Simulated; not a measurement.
## The stack of 1T-PbSeTe under 1T-ZrS2, shifted by a third of the diagonal under a gate

Aim: charge, voltage and capacitance of the stack of 1T-PbSeTe under 1T-ZrS2, shifted by a third of the diagonal in a field-effect set-up.

Main program and level: unnamed code; plane-wave DFT, PBE-D3(BJ), built-in PAW.

### Step 1. The starting structure

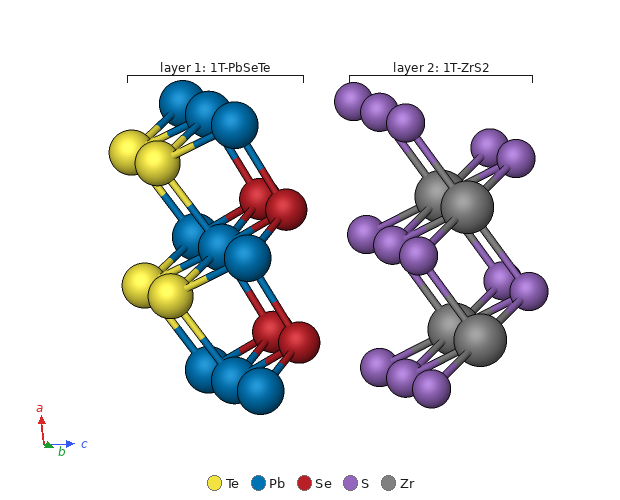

Start, viewed from the side, with the c axis across the page; tellurium yellow, lead blue, selenium red, sulfur purple, zirconium grey. 2×2×1 cells are drawn. Bonds to atoms that aren't drawn are left out. Some periodic images of atoms are drawn too.

The cell holds 6 atoms: 1 Te, 1 Pb, 1 Se, 2 S and 1 Zr. Cell: a = 3.715 Å, b = 3.715 Å, c = 49.354 Å, α = 90.0°, β = 90.0°, γ = 120.0°. Regions: layer 1: 1T-PbSeTe, 3 atoms (1 Te, 1 Pb and 1 Se); layer 2: 1T-ZrS2, 3 atoms (2 S and 1 Zr). Vacuum lies along c.

### Step 2. Relaxing the slab

The starting cell is a guess, so the in-plane lattice and the atoms are relaxed first, with the slab cut off from its images along the normal.

Input file input.yaml:

```yaml
crystal:
  lattice:
    - [3.714971, 0.0, 0.0]
    - [-1.8574855, 3.2172592603, 0.0]
    - [0.0, 0.0, 49.3541372321]
  atoms:
    - { symbol: Te, position: [0.6666666667, 0.3333333333, 0.4072606903] }
    - { symbol: Pb, position: [0.0, 0.0, 0.440420916] }
    - { symbol: Se, position: [0.3333333333, 0.6666666667, 0.4671003161] }
    - { symbol: S, position: [0.0, 0.0, 0.5288985801] }
    - { symbol: Zr, position: [0.3333333333, 0.6666666667, 0.5608189449] }
    - { symbol: S, position: [0.6666666667, 0.3333333333, 0.5927393097] }
  periodic: [true, true, false]
kpoints:
  mp_grid: { grid: [12, 12, 1] }
hamiltonian:
  xc: pbe
  dispersion: d3bj
scf:
  occupations: { method: fermi_dirac, width: 0.05 }
  convergence: { dr2_threshold: 1.0e-09 }
relax:
  f_tol: 0.004
  max_steps: 90
  cell: {}
output:
  write_potential: true
  write_density: true
  volumetric_format: npy
```

Launch:

```console
$ dft run input.yaml --threads 8 --pin off --max-ram 12288MiB --backend cpu --events-out ev --progress --plain --runs-dir out
```

Numbers of over 12 decimals in the logs are rounded to 6 here.

The log of the run:

```text
Warning: relax.cell: scf.convergence.dr2_threshold = 1e-9 eV is looser than the 1.63540778555e-10 eV advised for a relaxation that steers and ends on the stress (1e-10 eV for each atom of the cell: 6, times the square of relax.cell.stress_2d_tol = 0.05 N/m over 19.2 Å (the atoms' height at the walk's start and 5 Å past either face), 2.610e-2 GPa, over a crystal's default 0.05). What an SCF threshold leaves in a stress goes as its square root, and in the free energy as the threshold itself, and one threshold admits the most on a small cell: [figures from the program's tests cut] Set scf.convergence.dr2_threshold to 1.63540778555e-10 eV or tighter. [rest of the remark cut]
Engine: dft, aarch64-unknown-linux-gnu
Pseudopotentials: kind: paw
Pseudopotential: Te, paw, valence charge 16, recommended cutoff 420 eV (normal), Te.paw
Pseudopotential: Pb, paw, valence charge 14, recommended cutoff 420 eV (normal), Pb.paw
Pseudopotential: Se, paw, valence charge 16, recommended cutoff 420 eV (normal), Se.paw
Pseudopotential: S, paw, valence charge 6, recommended cutoff 420 eV (normal), S.paw
Pseudopotential: Zr, paw, valence charge 12, recommended cutoff 420 eV (normal), Zr.paw
Functional definition: PBE
  parameter kappa = 0.804
  parameter beta = 0.066725
  exchange = pbe_x(kappa = kappa, mu = beta*pi^2/3)
  correlation = pbe_c(beta = beta)
Crystal: 6 atoms, lattice volume = 589.882 Å³
Basis set: ecut = 420 eV, 11625 PW (Γ), exchange–correlation on 50×50×720 points (8 copies of the dense FFT grid, shifted against one another)
Bands: 42, of which v1, the nominal top of the filled ones, is band 35 counted from 1 (34 counted from 0)
Symmetry: 6 space group operations
Space group: P3m1 (ITA 156), of the structure as read, at distance tolerance 8.4e-5 Å
k-points: 19 of 144 (time reversal used)
Non-local potential: Te, projectors of the file, l = 0: 2, l = 1: 2, l = 2: 2, l = 3: 2
Non-local potential: Pb, projectors of the file, l = 0: 2, l = 1: 2, l = 2: 2, l = 3: 2
Non-local potential: Se, projectors of the file, l = 0: 2, l = 1: 2, l = 2: 3, l = 3: 1
Non-local potential: S, projectors of the file, l = 0: 2, l = 1: 2, l = 2: 2
Non-local potential: Zr, projectors of the file, l = 0: 3, l = 1: 2, l = 2: 2, l = 3: 2
PAW form: soft (Blöchl's): semilocal exchange-correlation on the pseudo side does not see the compensation charge
PAW one-centre angular grid: Te, 590 points (default); XC on 64 Gauss nodes
PAW one-centre angular grid: Pb, 590 points (default); XC on 64 Gauss nodes
PAW one-centre angular grid: Se, 590 points (default); XC on 64 Gauss nodes
PAW one-centre angular grid: S, 110 points (default); XC on 64 Gauss nodes
PAW one-centre angular grid: Zr, 590 points (default); XC on 64 Gauss nodes
Initial density: superposition of atomic densities (neutral atoms: chi_scale 0, normalization atom), corrected by the library's trained network
Initial wavefunctions: pseudopotential atomic-orbital guess
Functional: x = pbe(κ = 0.804, μ = 0.219515), c = pbe(β = 0.066725)
SCF iter   1: F=—  HF=-30346.962089 eV  |F-HF|=—  |Δ(HF+E_count)|=         —  Δρ=1.05e-3  dr2=1.55e-1  ethr=1.77e-3  ⟨swp⟩=21.2  Hψ=6111  notcnv=0  defer=3
preconditioner: auto → LDOS  [metal: Δε(μ)=0.121 eV  Ē_g=11.167 eV  σ=0.050 eV  W_gap=0.47  n_scr=30 (ndim 8)  ℏωp=9.9 eV  f_vac=0.737  D(μ)=0.98/eV (n_scr^D=8)  β→1.0]
SCF iter   2: F=—  HF=-30347.337877 eV  |F-HF|=—  |Δ(HF+E_count)|=   3.76e-1  Δρ=8.70e-3  dr2=2.27e1  ethr=2.22e-4  ⟨swp⟩=5.7  Hψ=2138  notcnv=0  defer=19  recentre
SCF iter   3: F=—  HF=-30346.964225 eV  |F-HF|=—  |Δ(HF+E_count)|=   3.74e-1  Δρ=8.36e-4  dr2=1.24e-1  ethr=2.22e-4  ⟨swp⟩=5.1  Hψ=1500  notcnv=0  defer=12
SCF iter   4: F=—  HF=-30346.960621 eV  |F-HF|=—  |Δ(HF+E_count)|=   3.60e-3  Δρ=7.05e-4  dr2=9.44e-2  ethr=1.78e-4  ⟨swp⟩=1.7  Hψ=1041  notcnv=0  defer=12
SCF iter   5: F=—  HF=-30346.955466 eV  |F-HF|=—  |Δ(HF+E_count)|=   5.15e-3  Δρ=4.74e-4  dr2=3.51e-2  ethr=1.35e-4  ⟨swp⟩=2.5  Hψ=1051  notcnv=0  defer=12
SCF iter   6: F=—  HF=-30346.953884 eV  |F-HF|=—  |Δ(HF+E_count)|=   1.58e-3  Δρ=3.90e-4  dr2=1.18e-2  ethr=5.02e-5  ⟨swp⟩=2.2  Hψ=998  notcnv=0  defer=12
SCF iter   7: F=—  HF=-30346.953342 eV  |F-HF|=—  |Δ(HF+E_count)|=   5.41e-4  Δρ=2.27e-4  dr2=7.03e-3  ethr=1.69e-5  ⟨swp⟩=1.8  Hψ=953  notcnv=0  defer=12
SCF iter   8: F=—  HF=-30346.953118 eV  |F-HF|=—  |Δ(HF+E_count)|=   2.24e-4  Δρ=1.10e-4  dr2=2.79e-3  ethr=1.00e-5  ⟨swp⟩=1.4  Hψ=832  notcnv=0  defer=13
SCF iter   9: F=—  HF=-30346.953017 eV  |F-HF|=—  |Δ(HF+E_count)|=   1.01e-4  Δρ=7.39e-5  dr2=2.12e-4  ethr=3.98e-6  ⟨swp⟩=1.7  Hψ=901  notcnv=0  defer=14
SCF iter  10: F=—  HF=-30346.953016 eV  |F-HF|=—  |Δ(HF+E_count)|=   1.16e-6  Δρ=5.32e-5  dr2=5.00e-5  ethr=3.03e-7  ⟨swp⟩=2.5  Hψ=1348  notcnv=0  defer=16
SCF iter  11: F=—  HF=-30346.952944 eV  |F-HF|=—  |Δ(HF+E_count)|=   7.17e-5  Δρ=2.97e-5  dr2=1.60e-5  ethr=7.14e-8  ⟨swp⟩=2.9  Hψ=1520  notcnv=0  defer=15
SCF iter  12: F=—  HF=-30346.952947 eV  |F-HF|=—  |Δ(HF+E_count)|=   3.55e-6  Δρ=7.22e-6  dr2=5.61e-7  ethr=2.28e-8  ⟨swp⟩=2.9  Hψ=1393  notcnv=0  defer=15
SCF iter  13: F=—  HF=-30346.952989 eV  |F-HF|=—  |Δ(HF+E_count)|=   4.17e-5  Δρ=4.54e-6  dr2=4.93e-7  ethr=8.01e-10  ⟨swp⟩=3.3  Hψ=1782  notcnv=0  defer=15
SCF iter  14: F=—  HF=-30346.952989 eV  |F-HF|=—  |Δ(HF+E_count)|=   2.94e-8  Δρ=2.79e-6  dr2=3.38e-7  ethr=7.04e-10  ⟨swp⟩=2.3  Hψ=1048  notcnv=0  defer=15
SCF iter  15: F=—  HF=-30346.952989 eV  |F-HF|=—  |Δ(HF+E_count)|=   2.11e-8  Δρ=1.12e-6  dr2=3.83e-8  ethr=4.82e-10  ⟨swp⟩=2.2  Hψ=1110  notcnv=0  defer=15
SCF iter  16: F=—  HF=-30346.952989 eV  |F-HF|=—  |Δ(HF+E_count)|=   4.23e-9  Δρ=2.45e-7  dr2=2.20e-9  ethr=5.47e-11  ⟨swp⟩=2.7  Hψ=1488  notcnv=0  defer=15
SCF iter  17: F=-30346.952989 eV  HF=-30346.952989 eV  |F-HF|=7.06e-10  |Δ(HF+E_count)|=   2.05e-9  Δρ=1.06e-7  dr2=1.14e-10  ethr=1.43e-12  ⟨swp⟩=12.6  Hψ=6424  notcnv=0
SCF 1 converged in 17 iterations: F = -30346.952989 eV  dr2 = 1.14e-10
  greatest PAW one-centre occupation: 1.000 electrons in one spin orbital (limit 2), on the Se atom at site 2 (counted from 0), in its partial waves of l = 2
relax step   1: F+E_penalty+E_count = -30346.95298902 eV  Δ(F+E_penalty+E_count) = +0.000e0 eV  max|allowed force component| = 5.499e0 eV/Å  Δτ_max = 0.0000 Å  P = +15.173 N/m  Ω = 589.882 Å³  fix = [c, alpha, beta]  reactions: c +0.000 N/m  (17 SCF iters, accepted)
Crystal: 6 atoms, lattice volume = 596.101 Å³
Basis set: ecut = 420 eV, 11697 PW (Γ), exchange–correlation on 50×50×720 points (8 copies of the dense FFT grid, shifted against one another)
[...]
[... from here on, the SCF cycles and remarks between the steps are left out ...]
relax step   4: F+E_penalty+E_count = -30349.61304373 eV  Δ(F+E_penalty+E_count) = -2.089e-1 eV  max|allowed force component| = 4.340e-1 eV/Å  Δτ_max = 0.2000 Å  P = -0.520 N/m  Ω = 610.369 Å³  energy of the carried Pulay correction = -6.108e-4 eV  fix = [c, alpha, beta]  reactions: c -0.000 N/m  (12 SCF iters, accepted)
relax step   5: F+E_penalty+E_count = -30349.65490749 eV  Δ(F+E_penalty+E_count) = -4.186e-2 eV  max|allowed force component| = 1.818e-1 eV/Å  Δτ_max = 0.2000 Å  P = -1.607 N/m  Ω = 607.186 Å³  energy of the carried Pulay correction = -5.173e-4 eV  fix = [c, alpha, beta]  reactions: c -0.000 N/m  (12 SCF iters, accepted)
relax step   6: F+E_penalty+E_count = -30349.67132361 eV  Δ(F+E_penalty+E_count) = -1.642e-2 eV  max|allowed force component| = 4.389e-2 eV/Å  Δτ_max = 0.0946 Å  P = -0.656 N/m  Ω = 596.627 Å³  energy of the carried Pulay correction = -2.034e-4 eV  fix = [c, alpha, beta]  reactions: c -0.000 N/m  (12 SCF iters, accepted)
relax step   7: F+E_penalty+E_count = -30349.66907724 eV  Δ(F+E_penalty+E_count) = +2.246e-3 eV  max|allowed force component| = 1.153e-1 eV/Å  Δτ_max = 0.0798 Å  P = +0.292 N/m  Ω = 590.231 Å³  energy of the carried Pulay correction = -1.059e-5 eV  fix = [c, alpha, beta]  (11 SCF iters, rejected (line search))
relax step   8: F+E_penalty+E_count = -30349.67324488 eV  Δ(F+E_penalty+E_count) = -1.921e-3 eV  max|allowed force component| = 4.727e-2 eV/Å  Δτ_max = 0.0399 Å  P = +0.027 N/m  Ω = 593.566 Å³  energy of the carried Pulay correction = -1.114e-4 eV  fix = [c, alpha, beta]  reactions: c +0.000 N/m  (11 SCF iters, accepted)
relax step   9: F+E_penalty+E_count = -30349.67347980 eV  Δ(F+E_penalty+E_count) = -2.349e-4 eV  max|allowed force component| = 5.504e-3 eV/Å  Δτ_max = 0.0122 Å  P = +0.005 N/m  Ω = 593.158 Å³  energy of the carried Pulay correction = -9.908e-5 eV  fix = [c, alpha, beta]  reactions: c +0.000 N/m  (10 SCF iters, accepted)
relax step  10: F+E_penalty+E_count = -30349.67348700 eV  Δ(F+E_penalty+E_count) = -7.200e-6 eV  max|allowed force component| = 3.359e-3 eV/Å  Δτ_max = 0.0017 Å  P = -0.007 N/m  Ω = 593.052 Å³  energy of the carried Pulay correction = -9.590e-5 eV  fix = [c, alpha, beta]  reactions: c -0.000 N/m  (8 SCF iters, accepted)
Initial wavefunctions: pseudopotential atomic-orbital guess (no wavefunctions were taken with the density)
iter 1 solved again at ethr=3.75e-7 eV; its pass at ethr=3.10e-3 eV (dr2=2.62e-4 eV) is discarded
SCF iter   1: F=—  HF=-30349.671279 eV  |F-HF|=—  |Δ(HF+E_count)|=         —  Δρ=5.53e-5  dr2=3.86e-7  ethr=3.75e-7  ⟨swp⟩=5.6  Hψ=8156  notcnv=0
preconditioner: auto → LDOS  [metal: Δε(μ)=0.084 eV  Ē_g=10.282 eV  σ=0.050 eV  W_gap=0.40  n_scr=30 (ndim 8)  ℏωp=9.9 eV  f_vac=0.720  D(μ)=2.91/eV (n_scr^D=14)  β→1.0]
SCF iter   2: F=—  HF=-30349.673587 eV  |F-HF|=—  |Δ(HF+E_count)|=   2.31e-3  Δρ=1.16e-6  dr2=2.04e-8  ethr=5.51e-10  ⟨swp⟩=4.9  Hψ=2468  notcnv=0
SCF iter   3: F=—  HF=-30349.673587 eV  |F-HF|=—  |Δ(HF+E_count)|=   8.67e-8  Δρ=2.00e-6  dr2=1.30e-7  ethr=2.92e-11  ⟨swp⟩=3.5  Hψ=1871  notcnv=0
SCF iter   4: F=—  HF=-30349.673587 eV  |F-HF|=—  |Δ(HF+E_count)|=   7.36e-8  Δρ=5.63e-7  dr2=1.27e-8  ethr=2.92e-11  ⟨swp⟩=3.0  Hψ=1449  notcnv=0
SCF iter   5: F=-30349.673587 eV  HF=-30349.673587 eV  |F-HF|=4.61e-8  |Δ(HF+E_count)|=   3.26e-8  Δρ=1.91e-7  dr2=7.08e-10  ethr=1.43e-12  ⟨swp⟩=15.7  Hψ=7177  notcnv=0
SCF 11 converged in 5 iterations: F = -30349.673587 eV  dr2 = 7.08e-10
relax step  11: F+E_penalty+E_count = -30349.67358702 eV  Δ(F+E_penalty+E_count) = -1.000e-4 eV  max|allowed force component| = 3.369e-3 eV/Å  Δτ_max = 0.0000 Å  P = -0.007 N/m  Ω = 593.052 Å³  fix = [c, alpha, beta]  reactions: c -0.000 N/m  stress off target by 6.75e-3 N/m on what of the cell is left free  SCF on the basis re-selected at this cell (its energy is not comparable with the rows above)  (5 SCF iters)
basis re-selected at this cell: Δ(F+E_penalty+E_count) = -1.000e-4 eV, ΔP = +0.000 N/m vs the last step (what re-selecting the basis moved, of the pressure what is left beyond the Pulay correction that the steps carried, after the strain that the cell walked since its last selection, with what the two solves' SCF thresholds leave and, on support functions, any second-order correction that the steps lacked; it is no m [...]
WARN: The input density's exchange-correlation potential varies sharply where the density is thin. Do not read a vacuum level from v_tot or v_xc, or from such a field of the output density. On a cell that repeats whose density bears no net charge and no dipole along the vacuum's axis use v_es (v_loc + v_h of the components); under efield.dipole_correction with no amplitude use v_es + v_field, which holds any external [...]
SCF converged after 5 iterations
Free energy (F): -30349.673587 eV
Harris-Foulkes:  -30349.673587 eV  (|F-HF|=4.61e-8)
Internal energy: -30349.650098 eV  (E = F + TS)
E sigma→0 (E₀):  -30349.661843 eV
Entropy (-TS):   -0.023489 eV (-3.915 meV/atom)
Fermi energy:    -5.395715 eV
--- Per-component energies (eV) ---
  E_band       = -1810.931745
  E_kinetic    = 1133.691576
  E_local      = -316770.176674  (includes V_loc(G=0)·N_el)
  E_nonlocal   = -420.904333
  E_hartree    = 157766.515209
  E_xc         = -804.870113
  E_vxc        = -700.030979  (∫ρ·V_xc dr)
  E_paw        = -21134.018637  (= ΣΔE_a)
  E_vpaw       = -586.541185  (= ΣTr[D̂ρ^β])
  E_aug_tail   = -0.000707  (compensation charges beyond the density's cutoff)
  E_ewald      = 149882.020126
  E_disp       = -1.906545  (pairwise vdW)
  E_smearing   = -0.023489  (= −TS)
  E_closure    = 0.000000  (closes the sum)
  Σ components = -30349.673587   (vs F -30349.673587, Δ=0.00e0)
--- Forces (eV/Å), atoms counted from 1 ---
  atom   1  Te     0.00000000    -0.00000000    -0.00015034
  atom   2  Pb     0.00000000     0.00000000     0.00062858
  atom   3  Se     0.00000000    -0.00000000    -0.00061521
  atom   4  S      0.00000000     0.00000000     0.00323299
  atom   5  Zr     0.00000000     0.00000000     0.00026949
  atom   6  S      0.00000000    -0.00000000    -0.00336995
  max |Σ_I F_I| component: 4.44e-6 eV/Å
--- 2D stress c σ (N/m, compression-positive) ---
       -0.006750       0.000000       0.000000
        0.000000      -0.006750      -0.000000
        0.000000      -0.000000      -0.000000
  P = ½ c Tr σ = -0.0068 N/m
--- Band table (eV; the first three rows and the last of 19) ---
  k-point 0: bands = [... 31 lower, -5.4719, -5.4719, -4.8952, -4.5525, -4.5525, -3.9610, -3.9610, -3.4925, ... 3 higher]
  k-point 1: bands = [... 31 lower, -5.9039, -5.5783, -4.9414, -4.4829, -4.3554, -4.3204, -4.0848, -3.3894, ... 3 higher]
  k-point 2: bands = [... 31 lower, -6.2928, -5.8554, -5.8522, -4.6934, -4.4240, -4.3839, -3.8555, -3.1723, ... 3 higher]
  k-point 18: bands = [... 31 lower, -7.9020, -7.8358, -7.1730, -6.5228, -6.0624, -3.9515, -3.1029, -3.0711, ... 3 higher]
  the weakly bound empty levels are not read free of the cell's end (no_gap_told)
--- Relaxed structure (10 steps of the walk, 9 accepted, 1 SCFs on fresh bases) ---
  F+E_penalty+E_count = -30349.67358702 eV   max|allowed force component| = 3.369e-3 eV/Å   (the final SCF, on the basis selected at the relaxed cell)
  cell:  # Å, volume = 593.0519 Å³
    - [3.724940, 0, 0]
    - [-1.862470, 3.225892, 0]
    - [0, 0, 49.3541372321]
  atoms:
    - { symbol: Te, position: [0.666667, 0.333333, 0.390335] }
    - { symbol: Pb, position: [0, 0, 0.440912] }
    - { symbol: Se, position: [0.333333, 0.666667, 0.476183] }
    - { symbol: S, position: [0, 0, 0.534483] }
    - { symbol: Zr, position: [0.333333, 0.666667, 0.563257] }
    - { symbol: S, position: [0.666667, 0.333333, 0.592069] }
```

Elapsed: 83 s, on 8 threads of Arm Neoverse V2, shared host; peak memory 1.7 GiB; 11 min of CPU time.

The steps of the relaxation:

| step | energy less that of the first step (eV) | largest force component (eV/Å) | volume (Å³) |
| --- | --- | --- | --- |
| 1 | 0.0000 | 5.4988 | 589.88 |
| 2 | -1.6982 | 2.7639 | 596.10 |
| 3 | -2.4511 | 1.1124 | 605.68 |
| 4 | -2.6601 | 0.4340 | 610.37 |
| 5 | -2.7019 | 0.1818 | 607.19 |
| 6 | -2.7183 | 0.0439 | 596.63 |
| 7 | -2.7161 | 0.1153 | 590.23 |
| 8 | -2.7203 | 0.0473 | 593.57 |
| 9 | -2.7205 | 0.0055 | 593.16 |
| 10 | -2.7205 | 0.0034 | 593.05 |
| 11* | -2.7206 | 0.0034 | 593.05 |

Relaxation steps marked * repeat the geometry before them on a plane-wave basis chosen anew for their cell, so energy and pressure can jump there. Relaxation step 7 was tried and not accepted.

Forces are held to the 6 operations that the run works with; a distortion that breaks them can't arise in this run.

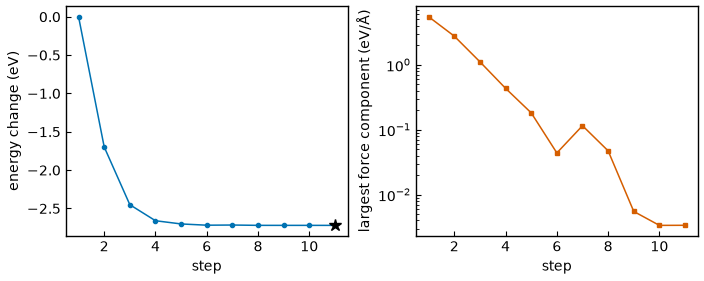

Energy and largest force along the relaxation. Stars mark steps on a basis chosen anew.

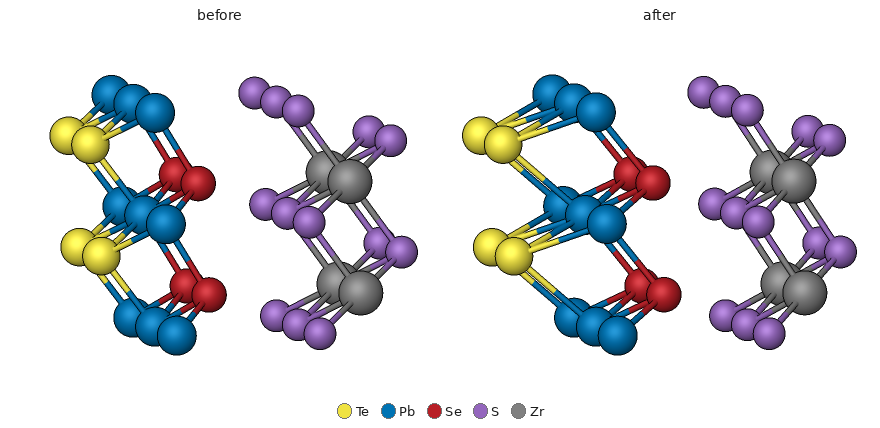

Before and after, at one scale. Bonds to atoms that aren't drawn are left out.

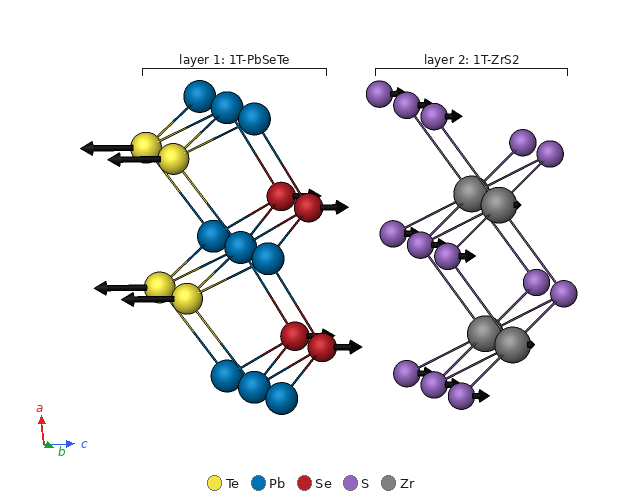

Displacements in the relaxation, exaggerated, measured against the changing cell; the longest in the cell stands for 0.84 Å. Bonds to atoms that aren't drawn are left out. 2×2×1 cells are drawn. Some periodic images of atoms are drawn too.

| cell as run | before | after | change |
| --- | --- | --- | --- |
| a (Å) | 3.715 | 3.725 | +0.3 % |
| b (Å) | 3.715 | 3.725 | +0.3 % |

The atoms that moved most (Å, along periodic axes as changes of fractional coordinates times the final cell, across vacuum about the mean position):

```
atom     dx     dy      dz  length
 Te1  0.000  0.000  -0.835   0.835
 Se3  0.000  0.000   0.448   0.448
  S4  0.000  0.000   0.276   0.276
 Zr5  0.000  0.000   0.120   0.120
  S6  0.000  0.000  -0.033   0.033
 Pb2  0.000  0.000   0.024   0.024
```

The relaxed structure:

```cif
data_structure
_symmetry_space_group_name_H-M 'P 1'
_symmetry_Int_Tables_number 1
_cell_length_a 3.7249
_cell_length_b 3.7249
_cell_length_c 49.3541
_cell_angle_alpha 90.000
_cell_angle_beta 90.000
_cell_angle_gamma 120.000
_cell_volume 593.05
loop_
_atom_site_label
_atom_site_type_symbol
_atom_site_fract_x
_atom_site_fract_y
_atom_site_fract_z
_atom_site_occupancy
Te1 Te 0.66667 0.33333 0.39033 1
Pb2 Pb 0.00000 0.00000 0.44091 1
Se3 Se 0.33333 0.66667 0.47618 1
S4 S 0.00000 0.00000 0.53448 1
Zr5 Zr 0.33333 0.66667 0.56326 1
S6 S 0.66667 0.33333 0.59207 1
```

This step gave:

- energy at zero smearing: -30349.6618 eV

The lattice constant a goes from 3.715 to 3.725 Å.

(Part 1 of 3 ends here.)

[Logs are printed without paths, hosts, clocks, repeated set-up lines and the standing remarks that a program may print on its own settings, such as how far it seeks lower states.]

[Hosts, paths, dates, database ids (printed as entryN), source tags and the programs' standing remarks are cut or masked in the printed files.]

[Maps of the electrostatic potential energy from the program leave out the sawtooth potential of an applied field or a dipole correction, so their vacuum need not be flat; planar profiles and work functions include it.]
